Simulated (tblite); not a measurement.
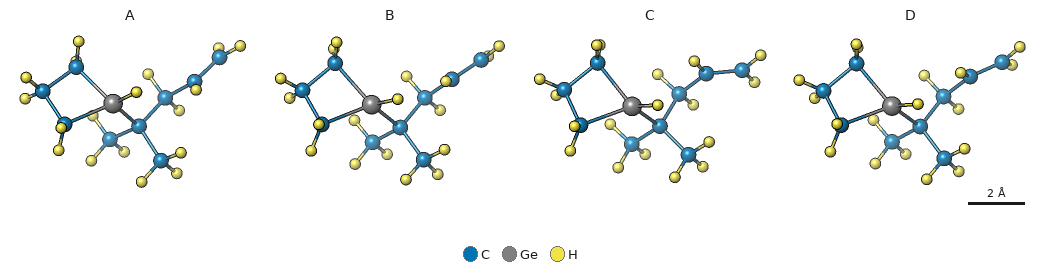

4 geometries from one relaxation of C$_{9}$H$_{18}$Ge, in shuffled order. The picture is a ball-and-stick view, seen at a tilt.

The calculation used GFN2-xTB geometry optimisation, gas phase in tblite 0.8.0. 

Order the frames from highest to lowest energy.

Answer. A, B, D, C. They are steps 0, 60, 71, 143, at +58.0 kJ/mol, +9.05 kJ/mol, +5.69 kJ/mol relative to the last. An H atom moves most after the best rigid fit: 1.36 Å. Largest moves by element: H 1.36 Å, C 0.47 Å, Ge 0.12 Å. Among the contacts that change: C–Ge 1.928 → 2.006 Å, C–Ge 1.975 → 2.045 Å, C–H 1.117 → 1.088 Å, C–C 1.549 → 1.522 Å. Among the angles between lasting bonds that change: Ge–C–H 112.2° → 121.4°, Ge–C–H 112.7° → 120.8°, C–Ge–H 118.2° → 110.9°. Among other motions, torsion angles change about C–C by about 60°, C–C by about 20°, C–C by about 20°. The energy falls by 58.0 kJ/mol in 143 geometry steps. Cost: 3.5 s on 1 thread of AMD EPYC (shared host).
